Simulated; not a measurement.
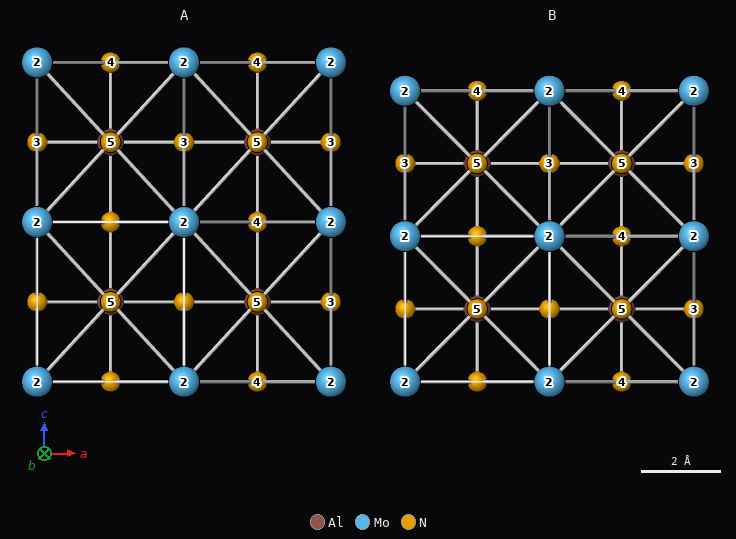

Two geometries of a crystal of AlMoN₃ (a generated structure, set up in Pmmm) (coarse preliminary run), drawn at one scale. One is the start of a relaxation, the other its converged end. The picture is a ball-and-stick view of the cell of the calculation, repeated 2 × 1 × 2 with one cell outlined, seen along the b axis.

Computed with DFT PBE, scalar-relativistic, plane waves, PAW. (plane-wave cutoff 420 eV; k-point mesh 6 × 4 × 4; occupations gaussian; smearing width 0.1 eV; collinear spin; cell and atoms relaxed; force threshold 0.04 eV/Å; at most 70 steps)

Question: Which one is relaxed?

Answer: Structure B is the relaxed one. After 5 accepted moves (7 points after the start) the energy has fallen by 127 meV per atom. All forces vanish by symmetry, so only the cell relaxes. Pressure: −19.41 GPa at the start and −0.01 GPa at the end. The SCF was repeated twice at an unchanged geometry on a basis and grid sized afresh for the cell, which shifted the energy by 2.5 meV per atom at most. No atom moves by more than 0.005 Å relative to the cell. The volume changes by −14.1 %, with a 3.727 → 3.663 Å (−1.7 %), b 3.847 → 3.690 Å (−4.1 %), c 4.050 → 3.690 Å (−8.9 %). Some distances before and after: Mo–N 2.793 → 2.609 Å, Al–N 2.025 → 1.845 Å, Mo–N 2.752 → 2.600 Å, Al–N 1.924 → 1.845 Å. Among the angles between lasting bonds that change: Mo–N–Mo 94.8° → 90.4°, Mo–N–Mo 85.2° → 89.6°, Mo–N–Mo 92.9° → 90.0°. The space group (tolerance 0.01 Å) goes from Pmmm (No. 47) to P4/mmm (No. 123).

Limits of the set-up: the k-point mesh is coarse for a cell with partly filled bands.

The PBE cell relaxation behind this (5 atoms in its input) needed 70 s of wall time on one thread of Intel Xeon at 2.7 GHz, with a peak memory of 0.41 GiB. The command was `dft run input.yaml --threads 1 --pin off --max-ram 2560MiB --backend cpu --events-out ev --progress --plain --runs-dir out`. The host was shared with other jobs. The program was a development build.
